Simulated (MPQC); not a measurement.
**NaOH (SMILES [OH][Na]): a first try and a second**

Aim: energy and gradient of NaOH at HF/6-311++G(2d,2p).

Program for the calculation: MPQC 2.3.1.

11 further runs of the same task are left out: 6 that didn't finish, 5 set aside as unsound or not needed.

### Step 1. The molecule

NaOH: 3 atoms, total charge 0, spin state singlet. SMILES: `[OH][Na]`. Geometry: a GFN2-xTB relaxation, a rough one for these elements and not checked as a minimum.

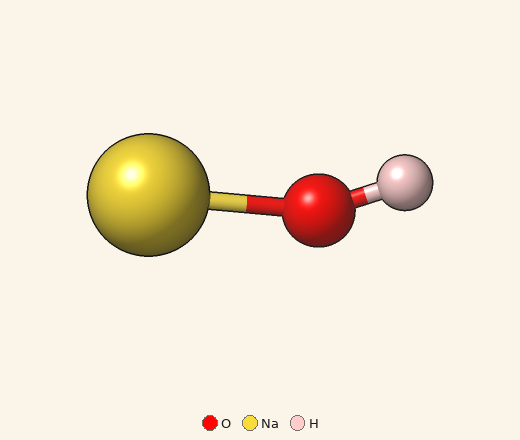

The structure, seen from a chosen angle (oxygen red, sodium yellow, hydrogen pink).

### Step 2. The input as first written

mol.in reads:

```
molecule<Molecule>: (
  symmetry = c1
  unit = bohr
  { atoms geometry } = {
    O  [ -0.48439350 -0.29831217 -0.30250736 ]
    Na [ 2.49039447 -0.00491329 1.36372086 ]
    H  [ -2.00600097 0.30322545 -1.06121350 ]
  }
)
basis<GaussianBasisSet>: (
  name = "6-311++G(2d,2p)"
  molecule = $:molecule
  puream = yes
)
mpqc: (
  checkpoint = no
  savestate = no
  restart = no
  do_energy = yes
  do_gradient = yes
  optimize = no
  mole<CLHF>: (
    molecule = $:molecule
    basis = $:basis
    total_charge = 0
    memory = 1000000000
    print_evals = yes
    print_npa = yes
    maxiter = 86
    guess_wavefunction<ExtendedHuckelWfn>: (
      molecule = $:molecule
      total_charge = 0
      multiplicity = 1
      basis<GaussianBasisSet>: (
        name = "STO-3G"
        molecule = $:molecule
      )
    )
  )
```

Run with:

```sh
mpqc -o mol.out mol.in
```

The log of the run:

```text
IPV2::error: syntax error
error occurred at line number 40 (roughly)
in file "<string>"
```

Run time: 0.38 s. Hardware: 1 thread of Intel Xeon at 2.50GHz (Skylake/Cascade Lake), shared host.

### Step 3. Diagnosis

The program refused the input.

The log says `error occurred at line number 40`. The fault: unbalanced parenthesis.

### Step 4. The mended input

job.in reads:

```
molecule<Molecule>: (
  symmetry = c1
  unit = bohr
  { atoms geometry } = {
    O  [ -0.48439350  -0.29831217  -0.30250736 ]
    Na [ 2.49039447  -0.00491329   1.36372086 ]
    H  [ -2.00600097   0.30322545  -1.06121350 ]
  }
)
basis<GaussianBasisSet>: (
  name = "6-311++G(2d,2p)"
  molecule = $:molecule
  puream = yes
)
mpqc: (
  checkpoint = no
  savestate = no
  restart = no
  do_energy = yes
  do_gradient = yes
  optimize = no
  mole<CLHF>: (
    molecule = $:molecule
    basis = $:basis
    total_charge = 0
    memory = 1000000000
    print_evals = yes
    print_npa = yes
    maxiter = 80
    guess_wavefunction<ExtendedHuckelWfn>: (
      molecule = $:molecule
      total_charge = 0
      multiplicity = 1
      basis<GaussianBasisSet>: (
        name = "STO-3G"
        molecule = $:molecule
      )
    )
  )
)
```

Run with:

```sh
mpqc job.in > job.out
```

The log of the run:

```text
MPQC: Massively Parallel Quantum Chemistry
[...]
  CLSCF::init: total charge = 0
[...]
  nbasis = 72
[...]
  iter     1 energy = -227.8999723263 delta = 7.80283e-02
[...]
  LUMO is    11   A =  -0.007865
  total scf energy = -237.3168982381
[...]
Value of the MolecularEnergy: -237.3168982381
  Gradient of the MolecularEnergy:
      1    0.0612449038
      2   -0.0112190621
      3    0.0321555692
      4   -0.0418934545
      5   -0.0015259125
      6   -0.0231407909
      7   -0.0193514493
      8    0.0127449746
      9   -0.0090147783
  Function Parameters:
    value_accuracy    = 3.898462e-09 (1.000000e-08) (computed)
[...]
      symmetry = c1
[...]
```

It took 15 s on 1 thread of Intel Xeon at 2.50GHz (Skylake/Cascade Lake), shared host; peak memory 0.41 GiB.

### Step 5. What came out

Level: HF/6-311++G(2d,2p).

| quantity | value |
| --- | --- |
| total energy | -237.31690 Eh |
| HOMO energy | -9.41 eV |
| LUMO energy | -0.21 eV |
| HOMO–LUMO gap | 9.20 eV |
| largest force on an atom | 3.604 eV/Å |

What this shows: The largest force is 3.60 eV/Å: the shape isn't a stationary point for this species at this level.
